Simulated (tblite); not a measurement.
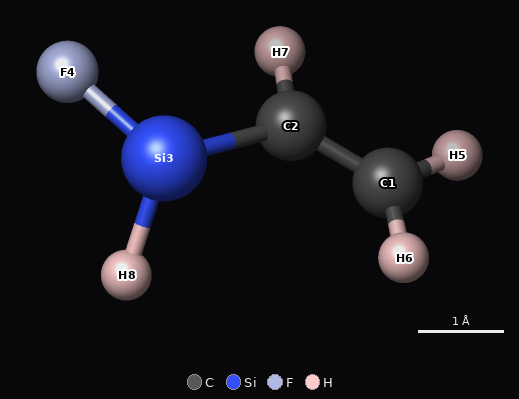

**Figure 1.** The starting structure (ball-and-stick view, seen at a tilt; atoms are numbered from 1 in the order of the input). Bond lengths as drawn: C–C 1.33 Å, C–H 1.09 to 1.10 Å, C–Si 1.84 Å, F–Si 1.59 Å and H–Si 1.48 Å.

**Geometry relaxation of C2H4FSi**

- system: C2H4FSi, multiplicity 2
- method: GFN2-xTB geometry optimisation, gas phase (tblite 0.8.0)

It belongs to a series of runs on one base structure; here: H removed from Si.

### What the program printed
```
step      E/eV     max force
  0    -346.53432    1.386
  1    -346.57076    0.473
  2    -346.57853    0.317
  3    -346.58375    0.324
  4    -346.59938    0.367
  5    -346.60660    0.384
  6    -346.61343    0.233
  7    -346.61839    0.228
  8    -346.62236    0.175
  9    -346.62451    0.135
 10    -346.62617    0.111
 11    -346.62768    0.105
 12    -346.62915    0.118
 13    -346.63071    0.142
 14    -346.63272    0.174
 15    -346.63513    0.159
 16    -346.63714    0.120
 17    -346.63841    0.110
 18    -346.63916    0.075
 19    -346.63971    0.089
 20    -346.64054    0.095
 21    -346.64146    0.088
 22    -346.64218    0.069
 23    -346.64267    0.079
 24    -346.64314    0.082
 25    -346.64382    0.078
 26    -346.64487    0.107
 27    -346.64611    0.108
 28    -346.64724    0.099
 29    -346.64828    0.100
 30    -346.64918    0.079
 31    -346.64994    0.104
 32    -346.65061    0.085
 33    -346.65104    0.055
 34    -346.65133    0.047
 35    -346.65159    0.056
 36    -346.65188    0.078
 37    -346.65224    0.054
 38    -346.65266    0.064
 39    -346.65299    0.044
 40    -346.65310    0.028
 41    -346.65317    0.028
 42    -346.65327    0.036
 43    -346.65341    0.043
 44    -346.65356    0.040
 45    -346.65368    0.035
 46    -346.65379    0.036
 47    -346.65392    0.040
 48    -346.65409    0.046
 49    -346.65422    0.034
 50    -346.65429    0.023
 51    -346.65431    0.020
 52    -346.65434    0.021
 53    -346.65437    0.017
 54    -346.65439    0.011
 55    -346.65440    0.009
```

### Trajectory as extended XYZ (Å, eV, eV/Å), 27 of the 56 frames kept, from step=0 to step=55
```
8
Properties=species:S:1:pos:R:3:forces:R:3 step=0 energy=-346.53432
C    -1.3851   -0.1605   -0.1860   -0.7870   0.0270   0.1790
C    -0.2445    0.2850    0.3249    0.1080   0.0910   0.3400
Si    1.4175    0.2456   -0.4646   -0.4610  -0.9090  -0.9390
F     2.4722    0.7593    0.6132    0.6870   0.2160   0.6000
H    -2.3156   -0.0940    0.3964    0.4640  -0.1260  -0.4230
H    -1.4685   -0.5967   -1.1795    0.0880   0.1770   0.3670
H    -0.2236    0.7056    1.3307   -0.2860   0.0430  -0.1570
H     1.7565   -1.1349   -0.8597    0.1880   0.4810   0.0340
8
Properties=species:S:1:pos:R:3:forces:R:3 step=2 energy=-346.57853
C    -1.3940   -0.1563   -0.1797   -0.1580  -0.0050  -0.0880
C    -0.2496    0.2835    0.3293    0.2000   0.0520   0.1490
Si    1.4092    0.2250   -0.4836    0.0020   0.0040   0.1130
F     2.4861    0.7620    0.6235   -0.0650  -0.1510  -0.1790
H    -2.3078   -0.0975    0.3870   -0.1100  -0.0530  -0.0430
H    -1.4663   -0.5917   -1.1691    0.0430   0.0960   0.1970
H    -0.2324    0.7083    1.3281   -0.2090   0.0850  -0.0400
H     1.7640   -1.1238   -0.8602    0.2960  -0.0280  -0.1090
8
Properties=species:S:1:pos:R:3:forces:R:3 step=4 energy=-346.59938
C    -1.3995   -0.1458   -0.1737    0.1250   0.0630   0.1760
C    -0.2481    0.2807    0.3394   -0.0830   0.0030   0.0210
Si    1.4042    0.2108   -0.4837   -0.0460   0.0600   0.1200
F     2.4889    0.7467    0.6102    0.0040  -0.0950  -0.1030
H    -2.3176   -0.1054    0.3774   -0.2020   0.0600   0.1160
H    -1.4605   -0.5804   -1.1465    0.0050  -0.1510  -0.3350
H    -0.2618    0.7218    1.3256   -0.0350   0.1260   0.1190
H     1.8034   -1.1190   -0.8733    0.2320  -0.0680  -0.1140
8
Properties=species:S:1:pos:R:3:forces:R:3 step=6 energy=-346.61343
C    -1.4037   -0.1359   -0.1634   -0.0530  -0.1360  -0.0440
C    -0.2503    0.2801    0.3539   -0.1810   0.0360   0.0470
Si    1.3962    0.1965   -0.4798   -0.0680  -0.0810   0.0110
F     2.4942    0.7272    0.5931    0.1160  -0.0060   0.0340
H    -2.3363   -0.1090    0.3736   -0.0130   0.1340   0.0720
H    -1.4541   -0.5765   -1.1394    0.0000  -0.1190  -0.2000
H    -0.2918    0.7424    1.3297    0.1180   0.0980   0.1380
H     1.8548   -1.1154   -0.8924    0.0830   0.0750  -0.0580
8
Properties=species:S:1:pos:R:3:forces:R:3 step=8 energy=-346.62236
C    -1.4107   -0.1399   -0.1614   -0.0900  -0.1210  -0.0890
C    -0.2616    0.2826    0.3659   -0.0640   0.0020  -0.0030
Si    1.3873    0.1840   -0.4743   -0.0610  -0.0690   0.0860
F     2.5037    0.7146    0.5839    0.0560  -0.0080   0.0140
H    -2.3481   -0.1021    0.3756    0.0950   0.0970  -0.0640
H    -1.4505   -0.5817   -1.1468   -0.0160  -0.0240   0.1060
H    -0.3017    0.7604    1.3401    0.0940  -0.0070  -0.0280
H     1.8906   -1.1085   -0.9076   -0.0150   0.1300  -0.0220
8
Properties=species:S:1:pos:R:3:forces:R:3 step=11 energy=-346.62768
C    -1.4172   -0.1505   -0.1640    0.0470   0.0690   0.0640
C    -0.2727    0.2820    0.3689    0.0730  -0.0600  -0.0150
Si    1.3774    0.1750   -0.4594    0.0370   0.0370   0.0610
F     2.5128    0.7077    0.5808   -0.0040  -0.0150   0.0060
H    -2.3485   -0.0872    0.3716   -0.0820   0.0400  -0.0350
H    -1.4518   -0.5917   -1.1457   -0.0290  -0.0810   0.0370
H    -0.2956    0.7672    1.3413   -0.0280  -0.0280  -0.0720
H     1.9045   -1.0930   -0.9180   -0.0140   0.0380  -0.0450
8
Properties=species:S:1:pos:R:3:forces:R:3 step=13 energy=-346.63071
C    -1.4205   -0.1518   -0.1612    0.0000   0.0500   0.0240
C    -0.2741    0.2760    0.3714    0.0240  -0.0600   0.0160
Si    1.3730    0.1687   -0.4442    0.1140   0.0460  -0.0710
F     2.5202    0.6998    0.5784    0.0360   0.0210   0.0760
H    -2.3557   -0.0736    0.3632   -0.0940   0.0470   0.0110
H    -1.4545   -0.6041   -1.1361   -0.0220  -0.1040  -0.0200
H    -0.2972    0.7712    1.3351   -0.0450   0.0250   0.0330
H     1.9179   -1.0767   -0.9313   -0.0120  -0.0240  -0.0680
8
Properties=species:S:1:pos:R:3:forces:R:3 step=15 energy=-346.63513
C    -1.4275   -0.1512   -0.1564   -0.0780  -0.0540  -0.0760
C    -0.2742    0.2612    0.3773   -0.0530   0.0020   0.0370
Si    1.3758    0.1627   -0.4253    0.0820   0.0330  -0.1320
F     2.5355    0.6891    0.5817    0.0500   0.0380   0.1240
H    -2.3739   -0.0468    0.3498    0.0480   0.0500   0.0110
H    -1.4611   -0.6330   -1.1199   -0.0100  -0.0510   0.0310
H    -0.3035    0.7795    1.3274   -0.0330   0.0480   0.0860
H     1.9379   -1.0522   -0.9591   -0.0070  -0.0660  -0.0810
8
Properties=species:S:1:pos:R:3:forces:R:3 step=17 energy=-346.63841
C    -1.4332   -0.1530   -0.1562    0.0060  -0.0570  -0.0310
C    -0.2750    0.2500    0.3800   -0.0190   0.0590  -0.0040
Si    1.3844    0.1648   -0.4181   -0.0250   0.0170  -0.0250
F     2.5470    0.6862    0.5938   -0.0320  -0.0130   0.0560
H    -2.3828   -0.0237    0.3412    0.1070   0.0250   0.0020
H    -1.4681   -0.6591   -1.1081   -0.0030  -0.0080   0.0410
H    -0.3060    0.7838    1.3244   -0.0370   0.0130   0.0180
H     1.9428   -1.0395   -0.9816    0.0040  -0.0360  -0.0580
8
Properties=species:S:1:pos:R:3:forces:R:3 step=19 energy=-346.63971
C    -1.4318   -0.1560   -0.1579    0.0700   0.0040   0.0380
C    -0.2751    0.2515    0.3785    0.0360   0.0450  -0.0260
Si    1.3873    0.1691   -0.4210   -0.0230  -0.0200   0.0260
F     2.5454    0.6874    0.6020   -0.0760  -0.0470   0.0010
H    -2.3771   -0.0188    0.3415    0.0330   0.0060   0.0190
H    -1.4701   -0.6651   -1.1060    0.0080  -0.0230  -0.0080
H    -0.3070    0.7833    1.3254   -0.0380   0.0030  -0.0300
H     1.9376   -1.0421   -0.9871   -0.0090   0.0330  -0.0210
8
Properties=species:S:1:pos:R:3:forces:R:3 step=21 energy=-346.64146
C    -1.4271   -0.1609   -0.1569    0.0260   0.0350   0.0270
C    -0.2735    0.2559    0.3769    0.0440  -0.0020  -0.0130
Si    1.3881    0.1693   -0.4194    0.0200  -0.0510   0.0030
F     2.5400    0.6805    0.6136   -0.0580  -0.0530  -0.0030
H    -2.3689   -0.0061    0.3406   -0.0360  -0.0230   0.0380
H    -1.4724   -0.6801   -1.0985    0.0330  -0.0210  -0.0250
H    -0.3156    0.7873    1.3233    0.0000   0.0340  -0.0410
H     1.9384   -1.0364   -1.0042   -0.0290   0.0820   0.0150
8
Properties=species:S:1:pos:R:3:forces:R:3 step=23 energy=-346.64267
C    -1.4253   -0.1632   -0.1542   -0.0410   0.0100  -0.0220
C    -0.2716    0.2569    0.3775   -0.0130  -0.0200   0.0070
Si    1.3879    0.1634   -0.4139    0.0060   0.0010  -0.0210
F     2.5367    0.6683    0.6213   -0.0010  -0.0330   0.0380
H    -2.3678    0.0065    0.3387   -0.0180  -0.0410   0.0240
H    -1.4723   -0.6962   -1.0893    0.0370   0.0030   0.0070
H    -0.3247    0.7960    1.3183    0.0470   0.0570  -0.0290
H     1.9462   -1.0222   -1.0229   -0.0160   0.0240  -0.0040
8
Properties=species:S:1:pos:R:3:forces:R:3 step=25 energy=-346.64382
C    -1.4272   -0.1638   -0.1527   -0.0330  -0.0160  -0.0160
C    -0.2720    0.2553    0.3789   -0.0490   0.0050   0.0020
Si    1.3869    0.1576   -0.4090   -0.0290   0.0720  -0.0010
F     2.5344    0.6535    0.6300    0.0260  -0.0200   0.0580
H    -2.3701    0.0138    0.3387    0.0100  -0.0490  -0.0100
H    -1.4688   -0.7103   -1.0809    0.0080   0.0170   0.0290
H    -0.3282    0.8096    1.3107    0.0600   0.0450  -0.0210
H     1.9539   -1.0064   -1.0402    0.0070  -0.0550  -0.0400
8
Properties=species:S:1:pos:R:3:forces:R:3 step=28 energy=-346.64724
C    -1.4278   -0.1674   -0.1510    0.0580  -0.0340   0.0730
C    -0.2732    0.2611    0.3746   -0.0010   0.0810  -0.0410
Si    1.3866    0.1610   -0.4077    0.0090   0.0730   0.0320
F     2.5158    0.6105    0.6743    0.0210  -0.0380   0.0010
H    -2.3653    0.0138    0.3470   -0.0460  -0.0470  -0.0630
H    -1.4551   -0.7425   -1.0607   -0.0660   0.0030   0.0020
H    -0.3225    0.8520    1.2838    0.0130   0.0040   0.0160
H     1.9505   -0.9791   -1.0849    0.0110  -0.0430  -0.0190
8
Properties=species:S:1:pos:R:3:forces:R:3 step=30 energy=-346.64918
C    -1.4229   -0.1705   -0.1480    0.0310  -0.0230   0.0510
C    -0.2715    0.2738    0.3675    0.0280   0.0660  -0.0330
Si    1.3897    0.1733   -0.4145    0.0480  -0.0260  -0.0150
F     2.5043    0.5953    0.6943    0.0260  -0.0440  -0.0270
H    -2.3618   -0.0023    0.3510   -0.0520  -0.0200  -0.0320
H    -1.4520   -0.7447   -1.0576   -0.0410  -0.0190  -0.0170
H    -0.3144    0.8662    1.2755   -0.0210   0.0050   0.0300
H     1.9376   -0.9819   -1.0928   -0.0200   0.0610   0.0430
8
Properties=species:S:1:pos:R:3:forces:R:3 step=32 energy=-346.65061
C    -1.4200   -0.1756   -0.1417   -0.0290  -0.0120  -0.0330
C    -0.2707    0.2860    0.3629    0.0000   0.0180   0.0060
Si    1.3926    0.1775   -0.4152    0.0200  -0.0240  -0.0270
F     2.5025    0.5768    0.7057    0.0420  -0.0340  -0.0180
H    -2.3657   -0.0097    0.3479    0.0120  -0.0020   0.0030
H    -1.4534   -0.7520   -1.0516    0.0060  -0.0080   0.0210
H    -0.3132    0.8806    1.2705   -0.0240  -0.0010  -0.0010
H     1.9369   -0.9741   -1.1032   -0.0270   0.0640   0.0490
8
Properties=species:S:1:pos:R:3:forces:R:3 step=34 energy=-346.65133
C    -1.4217   -0.1796   -0.1381   -0.0150   0.0110  -0.0370
C    -0.2724    0.2901    0.3624   -0.0180  -0.0080   0.0070
Si    1.3932    0.1748   -0.4093   -0.0180   0.0430   0.0090
F     2.5068    0.5563    0.7139    0.0370  -0.0270  -0.0120
H    -2.3705   -0.0047    0.3430    0.0340  -0.0010   0.0140
H    -1.4538   -0.7677   -1.0404    0.0160  -0.0100   0.0170
H    -0.3166    0.8953    1.2633   -0.0260  -0.0050  -0.0110
H     1.9441   -0.9550   -1.1193   -0.0110  -0.0040   0.0140
8
Properties=species:S:1:pos:R:3:forces:R:3 step=36 energy=-346.65188
C    -1.4235   -0.1815   -0.1379    0.0330   0.0250   0.0060
C    -0.2747    0.2921    0.3618   -0.0070  -0.0150  -0.0120
Si    1.3931    0.1758   -0.4037   -0.0230   0.0680   0.0300
F     2.5128    0.5374    0.7205    0.0200  -0.0200  -0.0130
H    -2.3712    0.0004    0.3402    0.0000   0.0010   0.0210
H    -1.4530   -0.7830   -1.0296    0.0110  -0.0260  -0.0280
H    -0.3215    0.9063    1.2555   -0.0320   0.0090   0.0090
H     1.9470   -0.9382   -1.1314   -0.0010  -0.0430  -0.0120
8
Properties=species:S:1:pos:R:3:forces:R:3 step=38 energy=-346.65266
C    -1.4221   -0.1822   -0.1396    0.0420   0.0110   0.0400
C    -0.2764    0.2988    0.3588    0.0110  -0.0110  -0.0110
Si    1.3941    0.1866   -0.4020    0.0030   0.0230   0.0170
F     2.5197    0.5150    0.7270    0.0020  -0.0050  -0.0120
H    -2.3678   -0.0020    0.3416   -0.0330   0.0050   0.0160
H    -1.4504   -0.7962   -1.0219    0.0150  -0.0220  -0.0580
H    -0.3294    0.9171    1.2488   -0.0270   0.0240   0.0200
H     1.9413   -0.9277   -1.1371   -0.0140  -0.0240  -0.0120
8
Properties=species:S:1:pos:R:3:forces:R:3 step=40 energy=-346.65310
C    -1.4185   -0.1814   -0.1408    0.0030  -0.0180   0.0170
C    -0.2755    0.3049    0.3566    0.0050  -0.0040   0.0110
Si    1.3952    0.1960   -0.4071    0.0040  -0.0170   0.0010
F     2.5203    0.5110    0.7255    0.0100   0.0070  -0.0010
H    -2.3642   -0.0122    0.3467   -0.0080   0.0040  -0.0060
H    -1.4471   -0.7918   -1.0275    0.0220   0.0090  -0.0140
H    -0.3327    0.9180    1.2506   -0.0110   0.0140   0.0000
H     1.9316   -0.9350   -1.1286   -0.0250   0.0050  -0.0060
8
Properties=species:S:1:pos:R:3:forces:R:3 step=42 energy=-346.65327
C    -1.4173   -0.1828   -0.1397   -0.0090  -0.0160  -0.0110
C    -0.2753    0.3064    0.3571   -0.0050   0.0000   0.0180
Si    1.3952    0.1967   -0.4079   -0.0060  -0.0040   0.0120
F     2.5209    0.5099    0.7246    0.0120   0.0080  -0.0010
H    -2.3642   -0.0150    0.3478    0.0150  -0.0040  -0.0220
H    -1.4438   -0.7896   -1.0304    0.0160   0.0200   0.0260
H    -0.3345    0.9202    1.2511   -0.0030   0.0000  -0.0090
H     1.9280   -0.9365   -1.1274   -0.0190  -0.0050  -0.0130
8
Properties=species:S:1:pos:R:3:forces:R:3 step=44 energy=-346.65356
C    -1.4155   -0.1869   -0.1374   -0.0020   0.0130  -0.0260
C    -0.2757    0.3078    0.3593   -0.0080   0.0100   0.0160
Si    1.3955    0.1983   -0.4043   -0.0130   0.0050   0.0200
F     2.5263    0.5022    0.7256    0.0030   0.0060  -0.0050
H    -2.3642   -0.0154    0.3458    0.0210  -0.0170  -0.0290
H    -1.4368   -0.7922   -1.0292    0.0020   0.0030   0.0350
H    -0.3406    0.9280    1.2482    0.0090  -0.0050   0.0050
H     1.9202   -0.9324   -1.1325   -0.0110  -0.0140  -0.0170
8
Properties=species:S:1:pos:R:3:forces:R:3 step=47 energy=-346.65392
C    -1.4127   -0.1892   -0.1371    0.0110   0.0300  -0.0050
C    -0.2763    0.3098    0.3629    0.0080   0.0150   0.0020
Si    1.3957    0.2011   -0.3973    0.0000  -0.0210  -0.0100
F     2.5349    0.4938    0.7268   -0.0060   0.0020  -0.0050
H    -2.3632   -0.0161    0.3387   -0.0200  -0.0070  -0.0010
H    -1.4292   -0.7989   -1.0235    0.0080  -0.0340  -0.0200
H    -0.3471    0.9360    1.2458    0.0080   0.0080   0.0360
H     1.9070   -0.9272   -1.1409   -0.0090   0.0070   0.0020
8
Properties=species:S:1:pos:R:3:forces:R:3 step=49 energy=-346.65422
C    -1.4094   -0.1875   -0.1388   -0.0010   0.0060   0.0100
C    -0.2765    0.3136    0.3675    0.0040   0.0080  -0.0070
Si    1.3944    0.2011   -0.3934    0.0030  -0.0130  -0.0200
F     2.5405    0.4920    0.7238   -0.0050  -0.0030  -0.0010
H    -2.3630   -0.0212    0.3326   -0.0250   0.0100   0.0090
H    -1.4214   -0.8013   -1.0229    0.0230  -0.0180  -0.0180
H    -0.3503    0.9406    1.2501    0.0020  -0.0010   0.0190
H     1.8948   -0.9279   -1.1435   -0.0030   0.0100   0.0090
8
Properties=species:S:1:pos:R:3:forces:R:3 step=51 energy=-346.65431
C    -1.4088   -0.1867   -0.1391   -0.0050  -0.0050   0.0040
C    -0.2767    0.3153    0.3687   -0.0050   0.0030  -0.0050
Si    1.3936    0.2004   -0.3940   -0.0030   0.0080  -0.0050
F     2.5409    0.4928    0.7217   -0.0050  -0.0040  -0.0020
H    -2.3637   -0.0234    0.3321   -0.0040   0.0080  -0.0040
H    -1.4178   -0.8002   -1.0247    0.0170   0.0020   0.0110
H    -0.3505    0.9409    1.2529    0.0030  -0.0110   0.0000
H     1.8920   -0.9297   -1.1422    0.0020  -0.0030   0.0010
8
Properties=species:S:1:pos:R:3:forces:R:3 step=53 energy=-346.65437
C    -1.4088   -0.1868   -0.1386    0.0010  -0.0030  -0.0010
C    -0.2770    0.3165    0.3686   -0.0050  -0.0020   0.0030
Si    1.3931    0.2008   -0.3949   -0.0050   0.0130   0.0030
F     2.5403    0.4920    0.7214   -0.0060  -0.0030  -0.0040
H    -2.3645   -0.0234    0.3318    0.0070   0.0020  -0.0110
H    -1.4145   -0.8005   -1.0244    0.0030   0.0060   0.0160
H    -0.3505    0.9407    1.2539    0.0040  -0.0070  -0.0050
H     1.8909   -0.9300   -1.1422    0.0020  -0.0060  -0.0020
8
Properties=species:S:1:pos:R:3:forces:R:3 step=55 energy=-346.65440
C    -1.4084   -0.1870   -0.1382    0.0040  -0.0010   0.0000
C    -0.2773    0.3177    0.3688    0.0010  -0.0050   0.0070
Si    1.3928    0.2020   -0.3948   -0.0020   0.0040  -0.0020
F     2.5404    0.4895    0.7219   -0.0050  -0.0030  -0.0030
H    -2.3648   -0.0229    0.3300    0.0030   0.0010  -0.0060
H    -1.4116   -0.8025   -1.0221   -0.0040   0.0000   0.0010
H    -0.3510    0.9416    1.2538    0.0020   0.0030   0.0010
H     1.8889   -0.9289   -1.1440    0.0000   0.0010   0.0030
```

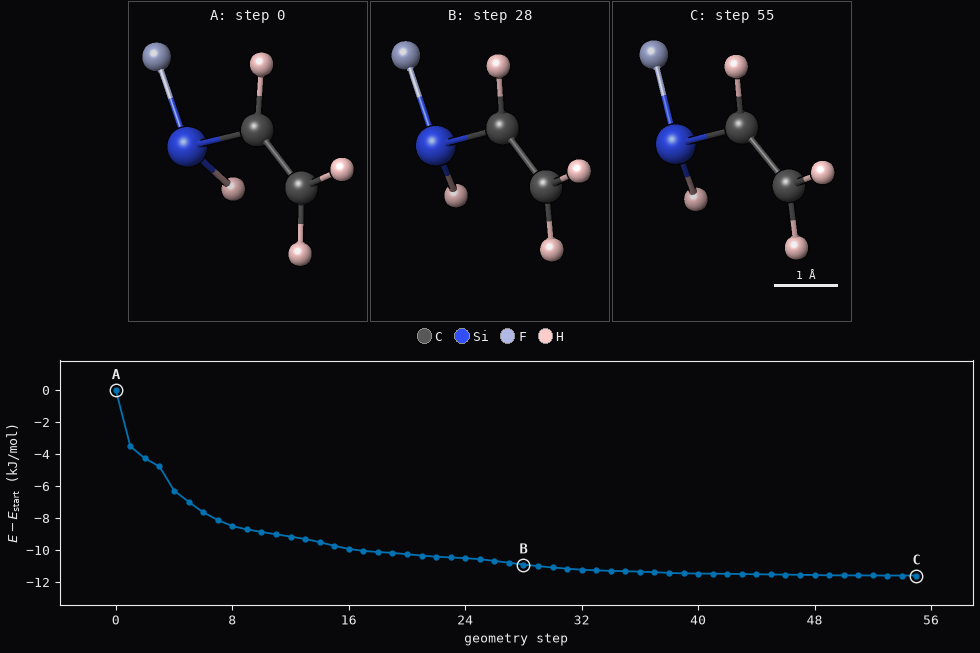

**Figure 2.** Frames of the relaxation (ball-and-stick view, seen at a tilt) above the curves, on which the letters mark them (steps are counted from 0).

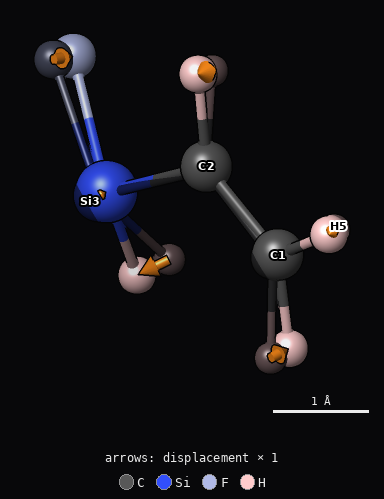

**Figure 3.** Start (faint) and end (solid) with the displacements as orange arrows, at true length (ball-and-stick view, seen at a tilt). The two geometries are laid on each other by the best rigid fit. Over 55 geometry steps the energy falls by 11.6 kJ/mol. The largest force component goes from 0.94 to 0.007 eV/Å. H8 moves most after the best rigid fit: 0.38 Å. By element the largest moves are H 0.38 Å, F 0.29 Å, Si 0.08 Å, C 0.06 Å. Among the contacts that change: Si3–F4 1.593 → 1.627 Å, Si3–H8 1.475 → 1.444 Å, C1–H5 1.100 → 1.077 Å, C1–C2 1.327 → 1.338 Å. Among the angles that change: C2–Si3–H8 110.0° → 125.2°, F4–Si3–H8 109.3° → 104.6°, Si3–C2–H7 112.7° → 115.9°. (Atoms are counted from 1 in the order of the input.)

The run was set up as follows.

### The input
```
{"job": {"kind": "relax", "xc": "GFN2-xTB", "basis": "xTB"}, "charge": 0, "multiplicity": 2}
C     -1.385100    -0.160500    -0.186000
C     -0.244500     0.285000     0.324900
Si     1.417500     0.245600    -0.464600
F      2.472200     0.759300     0.613200
H     -2.315600    -0.094000     0.396400
H     -1.468500    -0.596700    -1.179500
H     -0.223600     0.705600     1.330700
H      1.756500    -1.134900    -0.859700
```

The first line tells a small driver script what to run in tblite; the rest is the geometry in Å.

Command:
```bash
OMP_NUM_THREADS=1 python <driver script> task.json out
```

### Key numbers

- outcome: converged
- total energy: −346.6544 eV
- hardware: 1 CPU thread, shared host
- peak memory: 0.18 GiB

Timing: the GFN2-xTB geometry optimisation behind this (8 atoms in its input) needed 0.17 s on one thread of Arm Neoverse V1. The machine was shared with other jobs, which can slow a run.
